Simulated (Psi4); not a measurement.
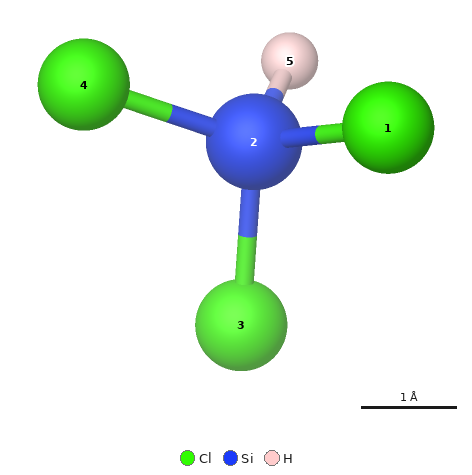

The input geometry (ball-and-stick view, seen at a tilt; atoms are numbered from 1 in the order of the input). Bond lengths as drawn: Cl–Si 2.03 Å and H–Si 1.47 Å.

SiHCl₃: excited-state calculation

The run: excited-state calculation of SiHCl₃, SMILES Cl[SiH](Cl)Cl. Method and program: CIS/def2-TZVPD, RHF (Psi4 1.11).

The geometry comes from this level: PBE0-D4/def2-TZVP.

Input file (job.inp)
```python
memory 1600 mb

molecule {
  Cl     1.690930    -0.571430     0.891880
  Si    -0.081300    -0.012690     0.075440
  Cl     0.017700     1.933700    -0.491290
  Cl    -0.476020    -1.170520    -1.544190
  H     -1.151310    -0.179060     1.068150
  symmetry c1
}

set {
  basis    def2-TZVPD
  puream   true
  scf_type df
  save_jk  true
}

from psi4.driver.procrouting.response.scf_response import tdscf_excitations
e_tot, wfn = energy("scf", return_wfn=True)
states = tdscf_excitations(wfn, states=5, tda=True)
```

Run on 1 thread of Intel Xeon @ 2.50GHz (Skylake/Cascade Lake), 12 GiB of memory available, shared host.

Command:
```bash
psi4 -n 1 job.inp job.out
```

Output
```
Psi4 1.11 release

   => Loading Basis Set <=

    Name: DEF2-TZVPD
    Role: ORBITAL
    Keyword: BASIS

         ---------------------------------------------------------
                                   SCF
                              RHF Reference
                        1 Threads,   1525 MiB Core
         ---------------------------------------------------------

  ==> Geometry <==

    Molecular point group: c1
    Full point group: C1

    Geometry (in Angstrom), charge = 0, multiplicity = 1:

       Center              X                  Y                   Z               Mass
    ------------   -----------------  -----------------  -----------------  -----------------
         CL           1.394658983950    -0.617510579625     1.166754391681    34.968852682000
         SI          -0.377571016050    -0.058770579625     0.350314391681    27.976926534650
         CL          -0.278571016050     1.887619420375    -0.216415608319    34.968852682000
         CL          -0.772291016050    -1.216600579625    -1.269315608319    34.968852682000
         H           -1.447581016050    -0.225140579625     1.343024391681     1.007825032230

  Running in c1 symmetry.

  Rotational constants: A =      0.08175  B =      0.08174  C =      0.04387 [cm^-1]
  Rotational constants: A =   2450.65873  B =   2450.52541  C =   1315.19335 [MHz]
  Nuclear repulsion =  338.990847764318517

  Charge       = 0
  Multiplicity = 1
  Electrons    = 66
  Nalpha       = 33
  Nbeta        = 33

  ==> Algorithm <==

  SCF Algorithm Type is DF.
  DIIS enabled.
  MOM disabled.
  Fractional occupation disabled.
  Guess Type is SAD.
  Energy threshold   = 1.00e-06
  Density threshold  = 1.00e-06
  Integral threshold = 1.00e-12

  ==> Primary Basis <==

  Basis Set: DEF2-TZVPD
    Blend: DEF2-TZVPD
    Number of shells: 68
    Number of basis functions: 190
    Number of Cartesian functions: 214
    Spherical Harmonics?: true
    Max angular momentum: 3

   => Loading Basis Set <=

    Name: (DEF2-TZVPD AUX)
    Role: JKFIT
    Keyword: DF_BASIS_SCF

  ==> Integral Setup <==

  DFHelper Memory: AOs need 0.148 GiB; user supplied 1.118 GiB.
  SCF_SUBTYPE=INCORE selected. In-core MEM_DF algorithm will be used.
  Using in-core AOs.

  ==> MemDFJK: Density-Fitted J/K Matrices <==

    J tasked:                   Yes
    K tasked:                   Yes
    wK tasked:                   No
    Memory [MiB]:              1144
    Algorithm:                 Core
    Schwarz Cutoff:           1E-12
    Mask sparsity (%):       3.2798
    Fitting Condition:        1E-10

   => Auxiliary Basis Set <=

  Basis Set: (DEF2-TZVPD AUX)
    Blend: DEF2-UNIVERSAL-JKFIT
    Number of shells: 158
    Number of basis functions: 530
    Number of Cartesian functions: 640
    Spherical Harmonics?: true
    Max angular momentum: 4

  Minimum eigenvalue in the overlap matrix is 4.8625888035E-04.
  Reciprocal condition number of the overlap matrix is 6.2069882631E-05.
    Using symmetric orthogonalization.

  ==> Pre-Iterations <==

  SCF Guess: Superposition of Atomic Densities via on-the-fly atomic UHF (no occupation information).

   -------------------------
    Irrep   Nso     Nmo
   -------------------------
     A        190     190
   -------------------------
    Total     190     190
   -------------------------

  ==> Iterations <==

                           Total Energy        Delta E     RMS |[F,P]|

   @DF-RHF iter SAD: -1668.07759386348653   -1.66808e+03   0.00000e+00
   @DF-RHF iter   1: -1668.18918579353976   -1.11592e-01   1.68359e-03 ADIIS/DIIS
   @DF-RHF iter   2: -1668.21965278223320   -3.04670e-02   6.66995e-04 ADIIS/DIIS
   @DF-RHF iter   3: -1668.22627819112063   -6.62541e-03   1.50236e-04 ADIIS/DIIS
   @DF-RHF iter   4: -1668.22688752729459   -6.09336e-04   4.53364e-05 DIIS
   @DF-RHF iter   5: -1668.22698853867792   -1.01011e-04   1.12997e-05 DIIS
   @DF-RHF iter   6: -1668.22699556279076   -7.02411e-06   2.88084e-06 DIIS
   @DF-RHF iter   7: -1668.22699596186931   -3.99079e-07   6.44630e-07 DIIS
  Energy and wave function converged.

  ==> Post-Iterations <==

    Orbital Energies [Eh]
    ---------------------

    Doubly Occupied:

       1A   -104.851517     2A   -104.851516     3A   -104.851510
       4A    -68.900031     5A    -10.581452     6A    -10.581449
       7A    -10.581441     8A     -8.048106     9A     -8.048104
      10A     -8.048099    11A     -8.047019    12A     -8.047018
      13A     -8.047013    14A     -8.047011    15A     -8.047010
      16A     -8.047005    17A     -6.238444    18A     -4.345869
      19A     -4.345868    20A     -4.344555    21A     -1.153380
      22A     -1.111100    23A     -1.111099    24A     -0.726687
      25A     -0.586399    26A     -0.580265    27A     -0.580264
      28A     -0.508430    29A     -0.508429    30A     -0.482817
      31A     -0.482815    32A     -0.475692    33A     -0.467319

    Virtual:

      34A      0.048531    35A      0.063808    36A      0.063809
      37A      0.071187    38A      0.093711    39A      0.093713
      40A      0.100213    41A      0.100214    42A      0.104621
      43A      0.128653    44A      0.128654    45A      0.137155
      46A      0.154763    47A      0.163446    48A      0.221155
      49A      0.229821    50A      0.229822    51A      0.233402
      52A      0.233403    53A      0.242528    54A      0.253822
      55A      0.253823    56A      0.265465    57A      0.287863
      58A      0.287864    59A      0.293049    60A      0.293051
      61A      0.314899    62A      0.344948    63A      0.344950
      64A      0.347218    65A      0.364295    66A      0.364299
      67A      0.371339    68A      0.384563    69A      0.384564
      70A      0.402414    71A      0.416272    72A      0.459500
      73A      0.459518    74A      0.535250    75A      0.535255
      76A      0.535353    77A      0.556513    78A      0.556518
      79A      0.567313    80A      0.587536    81A      0.589801
      82A      0.589804    83A      0.716459    84A      0.753735
      85A      0.753735    86A      0.754519    87A      0.767611
      88A      0.767612    89A      0.785569    90A      0.790116
      91A      0.794123    92A      0.794137    93A      0.808003
      94A      0.808003    95A      0.815869    96A      0.822159
      97A      0.822165    98A      0.835098    99A      0.896157
     100A      0.910187   101A      0.910197   102A      0.927450
     103A      0.966234   104A      0.966241   105A      0.983411
     106A      1.005415   107A      1.005416   108A      1.280216
     109A      1.280233   110A      1.308453   111A      1.336070
     112A      1.336078   113A      1.458612   114A      1.458634
     115A      1.483012   116A      1.496467   117A      1.496482
     118A      1.522930   119A      1.564132   120A      1.589837
     121A      1.589845   122A      1.613282   123A      1.794161
     124A      2.037960   125A      2.037964   126A      2.156190
     127A      2.156202   128A      2.258619   129A      2.260340
     130A      2.260342   131A      2.271943   132A      2.271946
     133A      2.289369   134A      2.294076   135A      2.294187
     136A      2.294189   137A      2.298972   138A      2.318410
     139A      2.318414   140A      2.328589   141A      2.336474
     142A      2.336475   143A      2.382227   144A      2.389727
     145A      2.389913   146A      2.389914   147A      2.395521
     148A      2.395522   149A      2.414665   150A      2.450192
     151A      2.450224   152A      2.541434   153A      2.541515
     154A      2.564643   155A      2.630981   156A      2.705419
     157A      2.705423   158A      2.715426   159A      2.719611
     160A      2.725999   161A      2.726006   162A      2.760642
     163A      2.811214   164A      2.811225   165A      2.894040
     166A      2.894067   167A      2.925896   168A      2.946710
     169A      2.946752   170A      2.953962   171A      3.103444
     172A      3.288678   173A      3.377250   174A      3.377255
     175A      6.831543   176A      6.944141   177A      6.944148
     178A     11.184729   179A     11.595807   180A     11.614496
     181A     11.614499   182A     11.645235   183A     11.645247
     184A     11.657243   185A     11.922240   186A     11.922251
     187A     12.280828   188A     26.156638   189A     26.156697
     190A     26.309850

    Final Occupation by Irrep:
              A
    DOCC [    33 ]
    NA   [    33 ]
    NB   [    33 ]

  @DF-RHF Final Energy: -1668.22699596186931

   => Energetics <=

    Nuclear Repulsion Energy =            338.9908477643185165
    One-Electron Energy =               -2983.0858613991717903
    Two-Electron Energy =                 975.8680176729839104
    Total Energy =                      -1668.2269959618693065

Computation Completed

Properties will be evaluated at   0.000000,   0.000000,   0.000000 [a0]

Properties computed using the SCF density matrix

 Multipole Moments:

 ------------------------------------------------------------------------------------
     Multipole            Electronic (a.u.)      Nuclear  (a.u.)        Total (a.u.)
 ------------------------------------------------------------------------------------

 L = 1.  Multiply by 2.5417464519 to convert [e a0] to [Debye]
 Dipole X            :          1.4159268           -1.6800177           -0.2640909
 Dipole Y            :          0.2201766           -0.2613269           -0.0411503
 Dipole Z            :         -1.3136353            1.5586836            0.2450483
 Magnitude           :                                                    0.3626100

 ------------------------------------------------------------------------------------

	total time  =          2 seconds =       0.03 minutes

******************************************************************************************
**********                               WARNING                                **********
**********       The names of excited state variables changed between 1.5       **********
**********     and 1.6. For a quick solution, remove the symmetry specifier     **********
**********   from the variable name. For full details, see 'Notes on Psivars'   **********
**********                        in the documentation.                         **********
******************************************************************************************

         ---------------------------------------------------------
                         TDSCF excitation energies
         ---------------------------------------------------------

  ==> Options <==

     Residual threshold  : 1.0000e-04
     Initial guess       : denominators
     Reference           : RHF
     Solver type         : TDA (Davidson)

  ==> Requested Excitations <==

      5 singlet states with A symmetry

  ==> Seeking the lowest 5 singlet states with A symmetry

                         Generalized Davidson Solver

  ==> Options <==

    Max number of iterations        = 60
    Eigenvector tolerance           = 1.0000e-04
    Max number of expansion vectors = 1000

  => Iterations <=
                           Max[D[value]]     Max[|R|]   # vectors
  DavidsonSolver iter   1:   3.97922e-01  5.56884e-02     20
  DavidsonSolver iter   2:   2.96292e-02  3.53818e-02     25
  DavidsonSolver iter   3:   9.17032e-03  4.32836e-02     30
  DavidsonSolver iter   4:   7.78614e-03  4.79350e-02     35
  DavidsonSolver iter   5:   5.17565e-03  3.98969e-02     40
  DavidsonSolver iter   6:   2.99629e-03  4.85657e-02     45
  DavidsonSolver iter   7:   3.56174e-03  3.61036e-02     50
  DavidsonSolver iter   8:   1.96524e-03  2.50978e-02     55
  DavidsonSolver iter   9:   7.13961e-04  1.94016e-02     60
  DavidsonSolver iter  10:   2.00983e-04  8.87989e-03     65
  DavidsonSolver iter  11:   3.50231e-05  3.81086e-03     70
  DavidsonSolver iter  12:   8.21164e-06  2.95209e-03     75
  DavidsonSolver iter  13:   3.20715e-06  1.82483e-03     80
  DavidsonSolver iter  14:   8.74767e-07  7.81663e-04     84
  DavidsonSolver iter  15:   2.15394e-07  3.95994e-04     87
  DavidsonSolver iter  16:   5.57501e-08  2.28636e-04     89
  DavidsonSolver iter  17:   1.97512e-08  1.52637e-04     91
  DavidsonSolver iter  18:   7.07606e-09  7.92300e-05     92      Converged

******************************************************************************************
**********                               WARNING                                **********
**********  Length-gauge rotatory strengths are **NOT** gauge-origin invariant  **********
******************************************************************************************

                                    Excitation Energy         Total Energy        Oscillator Strength             Rotatory Strength
     #   Sym: GS->ES (Trans)        au              eV              au          au (length)    au (velocity)    au (length)    au (velocity)
    ---- -------------------- --------------- --------------- --------------- --------------- --------------- --------------- ---------------
     1        A->A (1 A)       0.33917         9.22928        -1667.88783      0.0000          0.0000          0.0000         -0.0000
     2        A->A (1 A)       0.34416         9.36502        -1667.88284      0.0096          0.0175         -0.0000         -0.0000
     3        A->A (1 A)       0.34416         9.36509        -1667.88284      0.0096          0.0175          0.0000          0.0000
     4        A->A (1 A)       0.35436         9.64262        -1667.87264      0.1408          0.1923         -0.0000         -0.0000
     5        A->A (1 A)       0.35834         9.75093        -1667.86866      0.0385          0.0422          0.0000          0.0000

Contributing excitations
Only contributions with abs(coeff) > 1.00e-01 will be printed:

Excited State    1 (1 A):   0.33917 au   134.34 nm f = 0.0000
  Sums of squares: Xssq =  1.000000e+00
     28a  ->  36a     0.136759 ( 1.870%)
     28a  ->  44a     0.147130 ( 2.165%)
     28a  ->  49a     0.128397 ( 1.649%)
     29a  ->  35a     0.136844 ( 1.873%)
     29a  ->  43a     0.147187 ( 2.166%)
     29a  ->  50a     0.128422 ( 1.649%)
     30a  ->  36a     0.101025 ( 1.021%)
     30a  ->  44a     0.102275 ( 1.046%)
     30a  ->  49a     0.102962 ( 1.060%)
     31a  ->  35a    -0.101033 ( 1.021%)
     31a  ->  43a    -0.102280 ( 1.046%)
     31a  ->  50a    -0.102967 ( 1.060%)
     33a  ->  34a    -0.426409 (18.182%)
     33a  ->  37a    -0.209000 ( 4.368%)
     33a  ->  42a    -0.434739 (18.900%)
     33a  ->  46a    -0.408513 (16.688%)
     33a  ->  47a    -0.344622 (11.876%)
     33a  ->  48a    -0.189257 ( 3.582%)

Excited State    2 (1 A):   0.34416 au   132.39 nm f = 0.0096
  Sums of squares: Xssq =  1.000000e+00
     30a  ->  34a     0.354135 (12.541%)
     30a  ->  36a     0.106169 ( 1.127%)
     30a  ->  37a     0.133026 ( 1.770%)
     30a  ->  42a     0.311544 ( 9.706%)
     30a  ->  46a     0.341535 (11.665%)
     30a  ->  47a     0.270737 ( 7.330%)
     30a  ->  48a     0.140782 ( 1.982%)
     31a  ->  35a     0.106277 ( 1.129%)
     32a  ->  35a    -0.296255 ( 8.777%)
     32a  ->  40a    -0.149781 ( 2.243%)
     32a  ->  43a    -0.443493 (19.669%)
     32a  ->  50a    -0.159908 ( 2.557%)

Excited State    3 (1 A):   0.34416 au   132.39 nm f = 0.0096
  Sums of squares: Xssq =  1.000000e+00
     30a  ->  35a     0.106165 ( 1.127%)
     31a  ->  34a     0.354133 (12.541%)
     31a  ->  36a    -0.105918 ( 1.122%)
     31a  ->  37a     0.133019 ( 1.769%)
     31a  ->  42a     0.311490 ( 9.703%)
     31a  ->  46a     0.341534 (11.665%)
     31a  ->  47a     0.270737 ( 7.330%)
     31a  ->  48a     0.140675 ( 1.979%)
     32a  ->  36a    -0.296405 ( 8.786%)
     32a  ->  41a    -0.149876 ( 2.246%)
     32a  ->  44a    -0.443685 (19.686%)
     32a  ->  49a    -0.159970 ( 2.559%)

Excited State    4 (1 A):   0.35436 au   128.58 nm f = 0.1408
  Sums of squares: Xssq =  1.000000e+00
     25a  ->  46a     0.110625 ( 1.224%)
     30a  ->  35a     0.151469 ( 2.294%)
     30a  ->  43a     0.141196 ( 1.994%)
     30a  ->  50a     0.113099 ( 1.279%)
     31a  ->  36a     0.151640 ( 2.299%)
     31a  ->  44a     0.141350 ( 1.998%)
     31a  ->  49a     0.113188 ( 1.281%)
     32a  ->  34a    -0.249625 ( 6.231%)
     32a  ->  37a    -0.366253 (13.414%)
     32a  ->  42a    -0.516027 (26.628%)
     32a  ->  46a    -0.377460 (14.248%)
     32a  ->  47a    -0.290479 ( 8.438%)
     32a  ->  48a    -0.164561 ( 2.708%)

Excited State    5 (1 A):   0.35834 au   127.15 nm f = 0.0385
  Sums of squares: Xssq =  1.000000e+00
     29a  ->  34a    -0.302442 ( 9.147%)
     29a  ->  37a    -0.115280 ( 1.329%)
     29a  ->  42a    -0.240403 ( 5.779%)
     29a  ->  46a    -0.205862 ( 4.238%)
     29a  ->  47a    -0.221752 ( 4.917%)
     29a  ->  48a    -0.143109 ( 2.048%)
     30a  ->  35a    -0.159330 ( 2.539%)
     30a  ->  43a    -0.137390 ( 1.888%)
     31a  ->  36a     0.159259 ( 2.536%)
     31a  ->  44a     0.137398 ( 1.888%)
     31a  ->  46a    -0.136628 ( 1.867%)
     32a  ->  44a    -0.143341 ( 2.055%)
     33a  ->  35a     0.406221 (16.502%)
     33a  ->  36a    -0.118724 ( 1.410%)
     33a  ->  39a     0.115675 ( 1.338%)
     33a  ->  40a     0.135844 ( 1.845%)
     33a  ->  43a     0.445585 (19.855%)
     33a  ->  50a     0.204394 ( 4.178%)

******************************************************************************************
**********                               WARNING                                **********
**********       The names of excited state variables changed between 1.5       **********
**********     and 1.6. For a quick solution, remove the symmetry specifier     **********
**********   from the variable name. For full details, see 'Notes on Psivars'   **********
**********                        in the documentation.                         **********
******************************************************************************************

    Psi4 run time: 0:00:15.51
```

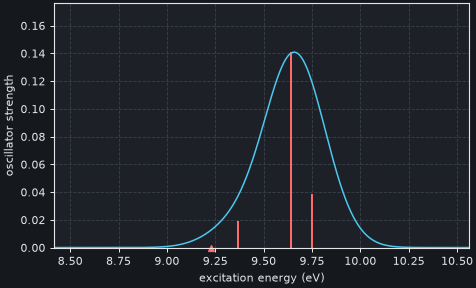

Computed excitations as sticks (degenerate states added up, dark ones marked on the axis), with a Gaussian envelope of 0.35 eV full width at half maximum, scaled to the tallest. Of the 5 states the lowest lies at 9.23 eV (f = 0.000); the strongest line is at 9.64 eV, or 129 nm (f = 0.141).

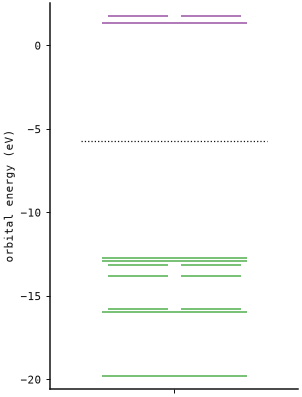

Orbital energies near the frontier (SCF reference); the dotted line parts filled from empty levels, and levels within 0.02 eV of each other stand side by side. Highest filled −12.72 eV, lowest empty 1.32 eV, 14.04 eV apart.

Results in brief

| quantity | value |
| --- | --- |
| outcome | converged |
| total energy | −1668.226996 hartree |
| basis functions | 190 |
| HOMO of the SCF reference | −12.72 eV |
| LUMO of the SCF reference | 1.32 eV |
| lowest excitation | 9.23 eV |
| wall time | 17 s |
| peak memory | 0.42 GiB |
